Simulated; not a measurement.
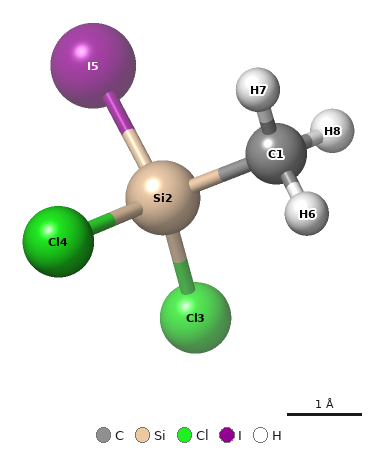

Starting structure of CH3Cl2ISi. Style: ball-and-stick. Shown at a tilt.

The start comes from PBE-D4/def2-SVP.

Method: RKS PBE0-D4/def2-TZVP.

The input:
```yaml
crystal:
  periodic: [false, false, false]
  atoms:
    - {symbol: C, position_ang: [-0.724385, -0.307611, 0.722002]}
    - {symbol: Si, position_ang: [0.555399, 0.142822, -0.558833]}
    - {symbol: Cl, position_ang: [2.321988, -0.880871, -0.198985]}
    - {symbol: Cl, position_ang: [-0.115361, -0.380552, -2.449724]}
    - {symbol: I, position_ang: [1.003890, 2.559804, -0.505387]}
    - {symbol: H, position_ang: [-0.924061, -1.397444, 0.685135]}
    - {symbol: H, position_ang: [-1.665069, 0.241501, 0.517797]}
    - {symbol: H, position_ang: [-0.360301, -0.034849, 1.732195]}
basis:
  gaussian: {orbitals: def2-TZVP}
hamiltonian: {xc: pbe0, dispersion: d4}
relax: {f_tol: 0.005, max_steps: 150}
```

Predict the outcome.

Answer. The atom that moves furthest after the best rigid fit is Cl3 (0.038 Å). Largest moves by element: Cl 0.038 Å, I 0.031 Å, H 0.024 Å, Si 0.011 Å, C 0.010 Å. Among the contacts that change: Si2–Cl3 2.073 → 2.042 Å, Si2–I5 2.459 → 2.430 Å, C1–Si2 1.866 → 1.845 Å, C1–H6 1.109 → 1.092 Å. The energy falls by 0.99 kcal/mol in 4 accepted moves (5 points after the start). Largest force component: 0.54 eV/Å at the start, 0.0023 eV/Å at the end. The line search rejected the trial step at point 3 of the run, counted from 0. The run took about 100 core-seconds on a shared host.

Step by step:

```csv
step,"E − E(0), kcal/mol","largest force component, eV/Å",note
0,0.00,0.5391,
1,-0.84,0.3143,
2,-0.98,0.1072,
3,-0.95,0.1917,rejected
4,-0.99,0.0053,
5,-0.99,0.0023,
```

Final geometry:

```xyz
8

C    -0.7181   -0.3052    0.7143
Si    0.5471    0.1434   -0.5515
Cl    2.2869   -0.8658   -0.1959
Cl   -0.1108   -0.3693   -2.4159
I     1.0037    2.5294   -0.5108
H    -0.9082   -1.3804    0.6777
H    -1.6488    0.2296    0.5161
H    -0.3597   -0.0388    1.7102
```

Hardware used: 4 threads of Intel Xeon Platinum 8581C. The machine was shared with other jobs. The program was a development build.
